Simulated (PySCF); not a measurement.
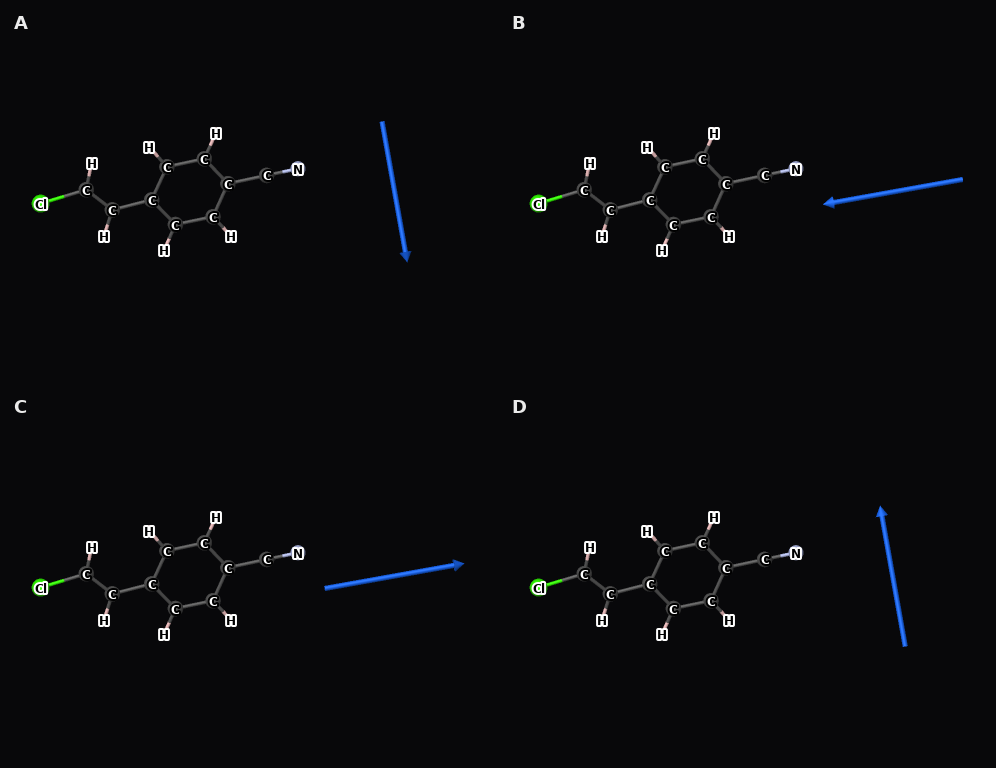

The same molecule four times, each with an arrow. Computed geometry: PBE0-D3(BJ)/def2-SVP optimisation. No frequency run is at hand to confirm it as a minimum. Properties computed with PBE0/pcSseg-1 in tetrahydrofuran (IEF-PCM) (PySCF 2.14.0).

**Which arrow points along the dipole moment, from the negative to the positive end?**

B. The dipole moment is 4.46 D.

The PBE0/pcSseg-1 NMR shielding run behind this (17 atoms in its input) took 1.7 min of wall time on one thread (processor not recorded).
